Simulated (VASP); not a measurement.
**AgCl with LDA: from relaxation to properties**

Wanted: the relaxed cell of AgCl and its properties. The steps: relaxing cell and atoms (LDA), second relaxation, density, ELF and potential (LDA), bands along the symmetry lines (LDA), total and projected DOS (LDA), core levels (LDA), electric field gradients (LDA) and optical spectrum (LDA). The start is a computed cell from the Materials Project.

Program: VASP 6.6.1. Level of theory: LDA; plane waves and PAW (Ag, Cl). Results are calculated unless marked as measured.

### 1. Starting point

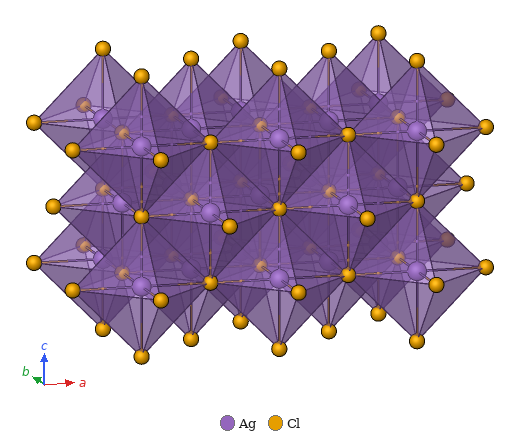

The starting structure, seen slightly off an axis (silver purple, chlorine orange). 2×1×1 cells are drawn. This picture shows the conventional cell, with its axes. Some periodic images of atoms are drawn too.

Structure file:

```
Ag Cl
1.0
     0.00000    2.77266    2.77266
     2.77266    0.00000    2.77266
     2.77266    2.77266    0.00000
Ag Cl
1 1
Direct
  0.00000 0.00000 0.00000
  0.50000 0.50000 0.50000
```

### 2. Relaxing cell and atoms (LDA)

The start need not lie at this functional's minimum. ISIF = 3 frees volume, shape and positions, and EDIFFG sets the threshold on forces and stress at which the search stops. LDA, the lowest rung, knows the local density alone.

File INCAR:

```
SYSTEM = AgCl
PREC = Accurate
ENCUT = 400
EDIFF = 1E-06
NELM = 100
ISMEAR = 0
SIGMA = 0.05
LREAL = .FALSE.
ALGO = Normal
GGA = CA
NBANDS = 15
LASPH = .TRUE.
LORBIT = 11
LWAVE = .FALSE.
LCHARG = .FALSE.
KPAR = 2
IBRION = 2
NSW = 60
ISIF = 3
EDIFFG = -0.01
```

File POSCAR:

```
AgCl
1.0
    0.0000000000      2.7726629968      2.7726629968
    2.7726629968      0.0000000000      2.7726629968
    2.7726629968      2.7726629968      0.0000000000
Ag Cl
1 1
Direct
    0.0000000000      0.0000000000      0.0000000000
    0.5000000000      0.5000000000      0.5000000000
```

File KPOINTS:

```
Automatic mesh
0
Gamma
7 7 7
0 0 0
```

PAW data sets: Ag and Cl (LDA family, release 64).

On the command line:

```console
$ mpirun -np 2 vasp_std
```

The log of the run:

```text
[banner, memory and clock lines left out]
running    2 mpi-ranks, on    1 nodes
 distrk:  each k-point on    1 cores,    2 groups
 distr:  one band on    1 cores,    1 groups

 POSCAR found type information on POSCAR AgCl
 POSCAR found :  2 types and       2 ions
 LDA part: xc-table for (Slater(with rela. corr.)+CA(PZ))
 , standard interpolation
 POSCAR, INCAR and KPOINTS ok, starting setup
 FFT: planning ... GRIDC
 FFT: planning ... GRID_SOFT
 FFT: planning ... GRID
 WAVECAR not read
 entering main loop
       N       E                     dE             d eps       ncg     rms          rms(c)
DAV:   1     0.782296550866E+02    0.78230E+02   -0.72629E+03   632   0.863E+02
DAV:   2    -0.428458826467E+01   -0.82514E+02   -0.77020E+02   712   0.200E+02
DAV:   3    -0.685797387885E+01   -0.25734E+01   -0.25676E+01   754   0.382E+01
DAV:   4    -0.687562380359E+01   -0.17650E-01   -0.17648E-01   747   0.346E+00
DAV:   5    -0.687585920139E+01   -0.23540E-03   -0.23540E-03   782   0.388E-01    0.634E+00
DAV:   6    -0.672167455130E+01    0.15418E+00   -0.26122E-01   780   0.706E+00    0.419E+00
DAV:   7    -0.671527262281E+01    0.64019E-02   -0.64247E-02   733   0.178E+00    0.193E+00
DAV:   8    -0.671252726208E+01    0.27454E-02   -0.43967E-03   684   0.620E-01    0.253E-01
DAV:   9    -0.671242328900E+01    0.10397E-03   -0.26556E-04   817   0.252E-01    0.465E-02
DAV:  10    -0.671243290204E+01   -0.96130E-05   -0.30297E-05   734   0.470E-02    0.151E-02
DAV:  11    -0.671243289063E+01    0.11417E-07   -0.26933E-07   545   0.552E-03
   1 F= -.67124329E+01 E0= -.67124329E+01  d E =-.671243E+01
 curvature:   0.00 expect dE= 0.000E+00 dE for cont linesearch  0.000E+00
 trial: gam= 0.00000 g(F)=  0.116E-59 g(S)=  0.169E+00 ort = 0.000E+00 (trialstep = 0.100E+01)
 search vector abs. value=  0.169E+00
 bond charge predicted
       N       E                     dE             d eps       ncg     rms          rms(c)
DAV:   1    -0.926964626067E+01   -0.25572E+01   -0.38693E+01   600   0.620E+01    0.122E+01
DAV:   2    -0.692506596802E+01    0.23446E+01   -0.77097E+00   600   0.283E+01    0.284E+00
DAV:   3    -0.681184823499E+01    0.11322E+00   -0.22061E-01   705   0.423E+00    0.173E+00
DAV:   4    -0.680012570470E+01    0.11723E-01   -0.37200E-02   733   0.146E+00    0.989E-01
DAV:   5    -0.679760664994E+01    0.25191E-02   -0.23425E-03   656   0.406E-01    0.286E-01
DAV:   6    -0.679743392940E+01    0.17272E-03   -0.40767E-04   719   0.148E-01    0.340E-02
DAV:   7    -0.679743116766E+01    0.27617E-05   -0.11076E-05   698   0.232E-02    0.146E-02
DAV:   8    -0.679743270702E+01   -0.15394E-05   -0.63891E-07   513   0.809E-03    0.312E-03
DAV:   9    -0.679743268499E+01    0.22030E-07   -0.12637E-07   356   0.390E-03
   2 F= -.67974327E+01 E0= -.67974327E+01  d E =-.849998E-01
 trial-energy change:   -0.085000  1 .order   -0.077867   -0.168923    0.013189
 step:   0.9407(harm=  0.9276)  dis= 0.00000  next Energy=    -6.797822 (dE=-0.854E-01)
 bond charge predicted
       N       E                     dE             d eps       ncg     rms          rms(c)
DAV:   1    -0.680620652725E+01   -0.87738E-02   -0.13947E-01   614   0.379E+00    0.636E-01
DAV:   2    -0.679837304112E+01    0.78335E-02   -0.19827E-02   628   0.162E+00    0.215E-01
DAV:   3    -0.679788739784E+01    0.48564E-03   -0.12404E-03   712   0.263E-01    0.142E-01
DAV:   4    -0.679784105899E+01    0.46339E-04   -0.50195E-05   740   0.550E-02    0.477E-02
DAV:   5    -0.679783624926E+01    0.48097E-05   -0.66374E-06   712   0.415E-02    0.560E-03
DAV:   6    -0.679783616661E+01    0.82652E-07   -0.23579E-06   520   0.174E-02
   3 F= -.67978362E+01 E0= -.67978362E+01  d E =-.854033E-01
 curvature:  -0.45 expect dE=-0.148E-05 dE for cont linesearch -0.148E-05
 trial: gam= 0.00000 g(F)=  0.503E-62 g(S)=  0.330E-05 ort =-0.747E-03 (trialstep = 0.988E+00)
 search vector abs. value=  0.330E-05
 reached required accuracy - stopping structural energy minimisation
```

Run time: 25 s. Hardware: 2 MPI ranks of AMD EPYC 7R43, shared host; peak memory 0.21 GiB.

The logs omit lines about the potential files and the build; timing stands in the text.

OUTCAR, selected parts (step 2):

```text
ion  position               nearest neighbor table
   1  0.000  0.000  0.000-   2 2.77   2 2.77   2 2.77   2 2.77   2 2.77   2 2.77
   2  0.500  0.500  0.500-   1 2.77   1 2.77   1 2.77   1 2.77   1 2.77   1 2.77

  LATTYP: Found a face centered cubic cell.
 ALAT       =     5.5453259936

 Subroutine GETGRP returns: Found 48 space group operations
 (whereof 48 operations were pure point group operations)

The static configuration has the point symmetry O_h .

 Found     20 irreducible k-points:

   k-points           NKPTS =     20   k-points in BZ     NKDIM =     20   number of bands    NBANDS=     15

   dimension x,y,z NGX =    28 NGY =   28 NGZ =   28
   dimension x,y,z NGXF=    56 NGYF=   56 NGZF=   56

   ENCUT  =  400.0 eV  29.40 Ry    5.42 a.u.   6.39  6.39  6.39*2*pi/ulx,y,z

   NELECT =      18.0000    total number of electrons

 k-points in reciprocal lattice and weights: Automatic mesh
   0.00000000  0.00000000  0.00000000       0.003
   0.14285714  0.00000000  0.00000000       0.023
   0.28571429  0.00000000  0.00000000       0.023
   0.42857143  0.00000000  0.00000000       0.023
   0.14285714  0.14285714  0.00000000       0.017
   0.28571429  0.14285714  0.00000000       0.070
   0.42857143  0.14285714  0.00000000       0.070
  -0.42857143  0.14285714  0.00000000       0.070
  -0.28571429  0.14285714  0.00000000       0.070
[...]
-0.42857143  0.42857143  0.14285714       0.070
  -0.28571429  0.42857143  0.14285714       0.070

 average (electrostatic) potential at core
       1 -72.5522       2 -94.6164

 E-fermi :   5.2050

 k-point     1 :       0.0000    0.0000    0.0000
  band No.  band energies     occupation
    ...
      5       2.0607      2.00000
      6       2.0607      2.00000
      7       2.2673      2.00000
      8       2.2673      2.00000
      9       2.2673      2.00000
     10       5.6805      0.00000
     11      15.7353      0.00000
     12      15.7353      0.00000
     13      15.7353      0.00000
     14      16.8883      0.00000
    ...

 k-point     2 :       0.1429    0.0000    0.0000
  band No.  band energies     occupation
    ...
      5       2.1050      2.00000
      6       2.1050      2.00000
      7       2.4202      2.00000
      8       3.2527      2.00000
      9       3.2527      2.00000
     10       6.6807      0.00000
     11      13.9804      0.00000
     12      15.2516      0.00000
     13      15.2516      0.00000
     14      17.0546      0.00000
    ...

 k-point     3 :       0.2857    0.0000    0.0000
  band No.  band energies     occupation
    ...
      5       2.3082      2.00000
      6       2.3082      2.00000
      7       2.6357      2.00000
      8       4.2656      2.00000
      9       4.2656      2.00000
     10       8.1996      0.00000
     11      12.2842      0.00000
     12      13.5850      0.00000
     13      13.5850      0.00000
     14      17.4628      0.00000
    ...

  Total        0.0067570      0.0067570      0.0067570      0.0000000      0.0000000     -0.0000000
  in kB        0.2823018      0.2823018      0.2823018      0.0000000      0.0000000     -0.0000000
  external PRESSURE =       0.2823018 kB  Pullay stress =       0.0000000 kB

  energy-cutoff  :      400.00
  volume of cell :       38.35
      direct lattice vectors                 reciprocal lattice vectors
    -0.000000000  2.676539719  2.676539719    -0.186808362  0.186808362  0.186808362
     2.676539719  0.000000000  2.676539719     0.186808362 -0.186808362  0.186808362
     2.676539719  2.676539719 -0.000000000     0.186808362  0.186808362 -0.186808362

 POSITION                                       TOTAL-FORCE (eV/Angst)
 -----------------------------------------------------------------------------------
      0.00000      0.00000      0.00000         0.000000      0.000000      0.000000
      2.67654      2.67654      2.67654         0.000000     -0.000000     -0.000000
 -----------------------------------------------------------------------------------
    total drift:                                0.000000      0.000000      0.000000

  FREE ENERGIE OF THE ION-ELECTRON SYSTEM (eV)
  ---------------------------------------------------
  free  energy   TOTEN  =        -6.7978361666 eV

  energy  without entropy=       -6.7978361666  energy(sigma->0) =       -6.79783617

 reached required accuracy - stopping structural energy minimisation

 total charge
# of ion       s       p       d       tot
------------------------------------------
    1        0.242   0.187   9.352   9.781
    2        1.601   3.450   0.000   5.051
--------------------------------------------------
tot          1.843   3.637   9.352  14.832

[... 3 further parts left out ...]
```

The gap is read on the k-mesh alone, so it is an upper bound where the band edges lie off the mesh. After so large a change of volume the plane waves of the start cell no longer fit, so the final stress carries a basis-set error. The run keeps the 48 symmetry operations of its start, so it cannot find a distortion of lower symmetry.

Step by step:

```csv
step,energy less that of the first step (eV),largest force (eV/Å),pressure (GPa),volume (Å³)
1,0.0000,0.0000,-5.74,42.63
2,-0.0850,0.0000,0.50,38.09
3,-0.0854,0.0000,0.03,38.35
```

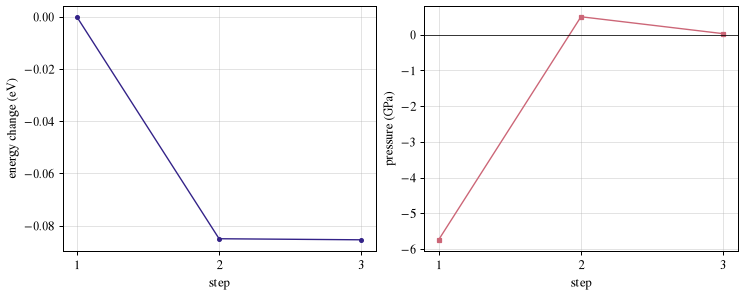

Energy and pressure along the relaxation.

```csv
"conventional cell, symmetrised",before,after,change
a (Å),5.545,5.353,-3.5 %
b (Å),5.545,5.353,-3.5 %
c (Å),5.545,5.353,-3.5 %
volume (Å³/atom),21.32,19.17,-10.0 %
```

Final coordinates:

```xyz
2
Lattice="0.0000 2.6765 2.6765 2.6765 0.0000 2.6765 2.6765 2.6765 0.0000" Properties=species:S:1:pos:R:3 pbc="T T T"
Ag    0.0000    0.0000    0.0000
Cl    2.6765    2.6765    2.6765
```

Numbers from this step:

```yaml
electrons: 18
bands: 15
irreducible_k_points: 20
symmetry_operations: 48
free_energy_toten: -6.798 eV
fermi_energy: 5.205 eV
pressure: 0.02823 GPa
metallic: no
valence_top_at_k: 0.4286, 0, 0
conduction_bottom_at_k: 0, 0, 0
least_direct_gap_at_k: 0, 0, 0
scf_cycles_over_all_ionic_steps: 26
gap_on_the_k_mesh: 0.7498 eV
least_direct_gap_on_the_k_mesh: 3.413 eV
```

It ends with forces that vanish by symmetry and a pressure of 0.03 GPa.

### 3. Second relaxation

The basis stayed that of the start cell while the cell moved. A rerun from the cell reached resets it; the error of the finite cutoff stays.

INCAR is that of step 2.

File POSCAR:

```
AgCl
1.0
    0.0000000000      2.6765397193      2.6765397193
    2.6765397193      0.0000000000      2.6765397193
    2.6765397193      2.6765397193      0.0000000000
Ag Cl
1 1
Direct
    0.0000000000      0.0000000000      0.0000000000
    0.5000000000      0.5000000000      0.5000000000
```

KPOINTS is that of step 2.

On the command line:

```console
$ mpirun -np 2 vasp_std
```

The log of the run:

```text
[... set-up lines as in an earlier step ...]
 entering main loop
       N       E                     dE             d eps       ncg     rms          rms(c)
DAV:   1     0.835237041254E+02    0.83524E+02   -0.75216E+03   640   0.879E+02
DAV:   2    -0.415503695930E+01   -0.87679E+02   -0.80815E+02   712   0.210E+02
DAV:   3    -0.692957518594E+01   -0.27745E+01   -0.27693E+01   733   0.397E+01
DAV:   4    -0.694814484171E+01   -0.18570E-01   -0.18567E-01   747   0.354E+00
DAV:   5    -0.694837536687E+01   -0.23053E-03   -0.23052E-03   747   0.386E-01    0.853E+00
DAV:   6    -0.680168505122E+01    0.14669E+00   -0.25636E-01   754   0.719E+00    0.552E+00
DAV:   7    -0.679500549313E+01    0.66796E-02   -0.66864E-02   712   0.184E+00    0.218E+00
DAV:   8    -0.679270465155E+01    0.23008E-02   -0.34857E-03   705   0.578E-01    0.253E-01
DAV:   9    -0.679262216285E+01    0.82489E-04   -0.35788E-04   817   0.232E-01    0.300E-02
DAV:  10    -0.679262667056E+01   -0.45077E-05   -0.13393E-05   712   0.384E-02    0.111E-02
DAV:  11    -0.679262706979E+01   -0.39923E-06   -0.80249E-07   517   0.895E-03
   1 F= -.67926271E+01 E0= -.67926271E+01  d E =-.679263E+01
 curvature:   0.00 expect dE= 0.000E+00 dE for cont linesearch  0.000E+00
 trial: gam= 0.00000 g(F)=  0.762E-60 g(S)=  0.512E-04 ort = 0.000E+00 (trialstep = 0.100E+01)
 search vector abs. value=  0.512E-04
 bond charge predicted
       N       E                     dE             d eps       ncg     rms          rms(c)
DAV:   1    -0.679332691260E+01   -0.70024E-03   -0.11248E-02   642   0.107E+00    0.181E-01
DAV:   2    -0.679269591561E+01    0.63100E-03   -0.16253E-03   642   0.459E-01    0.596E-02
DAV:   3    -0.679265760502E+01    0.38311E-04   -0.94325E-05   754   0.707E-02    0.391E-02
DAV:   4    -0.679265390631E+01    0.36987E-05   -0.38713E-06   768   0.141E-02    0.141E-02
DAV:   5    -0.679265348105E+01    0.42526E-06   -0.38682E-07   419   0.102E-02
   2 F= -.67926535E+01 E0= -.67926535E+01  d E =-.264113E-04
 trial-energy change:   -0.000026  1 .order   -0.000019   -0.000051    0.000013
 step:   0.8756(harm=  0.8030)  dis= 0.00000  next Energy=    -6.792654 (dE=-0.272E-04)
 reached required accuracy - stopping structural energy minimisation
```

Elapsed: 15 s, on 2 MPI ranks; peak memory 0.22 GiB; 29 s of CPU time.

From OUTCAR (step 3):

```text
  LATTYP: Found a face centered cubic cell.
 ALAT       =     5.3530794386

The static configuration has the point symmetry O_h .

 Found     20 irreducible k-points:

   ENCUT  =  400.0 eV  29.40 Ry    5.42 a.u.   6.17  6.17  6.17*2*pi/ulx,y,z

   NELECT =      18.0000    total number of electrons

 E-fermi :   5.2261

 k-point     1 :       0.0000    0.0000    0.0000
  band No.  band energies     occupation
    ...
      5       2.0788      2.00000
      6       2.0788      2.00000
      7       2.2866      2.00000
      8       2.2866      2.00000
      9       2.2866      2.00000
     10       5.7087      0.00000
     11      15.7624      0.00000
     12      15.7624      0.00000
     13      15.7624      0.00000
     14      16.9122      0.00000
    ...

 k-point     2 :       0.1429    0.0000    0.0000
  band No.  band energies     occupation
    ...
      5       2.1236      2.00000
      6       2.1236      2.00000
      7       2.4402      2.00000
      8       3.2748      2.00000
      9       3.2748      2.00000
     10       6.7103      0.00000
     11      14.0066      0.00000
     12      15.2797      0.00000
     13      15.2797      0.00000
     14      17.0864      0.00000
    ...

  Total        0.0065256      0.0065256      0.0065256      0.0000000      0.0000000     -0.0000000
  in kB        0.2731610      0.2731610      0.2731610      0.0000000      0.0000000     -0.0000000
  external PRESSURE =       0.2731610 kB  Pullay stress =       0.0000000 kB

  energy-cutoff  :      400.00
  volume of cell :       38.27
      direct lattice vectors                 reciprocal lattice vectors
     0.000000000  2.674822320  2.674822320    -0.186928304  0.186928304  0.186928304
     2.674822320  0.000000000  2.674822320     0.186928304 -0.186928304  0.186928304
     2.674822320  2.674822320 -0.000000000     0.186928304  0.186928304 -0.186928304

 POSITION                                       TOTAL-FORCE (eV/Angst)
 -----------------------------------------------------------------------------------
      5.34964      2.67482      2.67482        -0.000000     -0.000000      0.000000
      2.67482      2.67482      2.67482         0.000000      0.000000     -0.000000
 -----------------------------------------------------------------------------------
    total drift:                                0.000000      0.000000      0.000000

  FREE ENERGIE OF THE ION-ELECTRON SYSTEM (eV)
  ---------------------------------------------------
  free  energy   TOTEN  =        -6.7926534810 eV

  energy  without entropy=       -6.7926534810  energy(sigma->0) =       -6.79265348

 total charge
# of ion       s       p       d       tot
------------------------------------------
    1        0.242   0.188   9.352   9.783
    2        1.601   3.449   0.000   5.050
--------------------------------------------------
tot          1.843   3.637   9.352  14.833

[... 5 parts as in an earlier step ...]

[... 6 further parts left out ...]
```

CONTCAR:

```
AgCl
   1.00000000000000
     0.0000000000000000    2.6748223195411382    2.6748223195411382
     2.6748223195411382    0.0000000000000000    2.6748223195411382
     2.6748223195411382    2.6748223195411382   -0.0000000000000000
  Ag              Cl
     1     1
Direct
     0.0000000000000000    1.0000000000000000    1.0000000000000000
     0.5000000000000000    0.5000000000000000    0.5000000000000000
```

Little changed from the start: no atom moved by 0.005 Å and no cell edge by 0.1 %.

Numbers from this step:

| Property | Result |
| --- | --- |
| free energy (TOTEN) | -6.793 eV |
| Fermi energy | 5.226 eV |
| pressure | 0.02732 GPa |
| SCF cycles over all ionic steps | 16 |
| gap on the k-mesh | 0.7502 eV |
| least direct gap on the k-mesh | 3.422 eV |

It ends with forces that vanish by symmetry and a pressure of 0.03 GPa.

[end of part 1 of 3]

[Lines on the potential files, build, host, timing and source positions are cut from VASP's logs without a mark.]

[Logs are printed without paths, hosts, clocks, repeated set-up lines and the standing remarks that a program may print on its own settings, such as how far it seeks lower states.]

[Hosts, paths, dates, database ids (printed as entryN), source tags and the programs' standing remarks are cut or masked in the printed files.]

[A measured line is paired with the nearest computed mode of its activity, which favours agreement.]

[In band tables of VASP the shares of atoms and orbitals are scaled to a sum of 1 inside the atoms' spheres.]
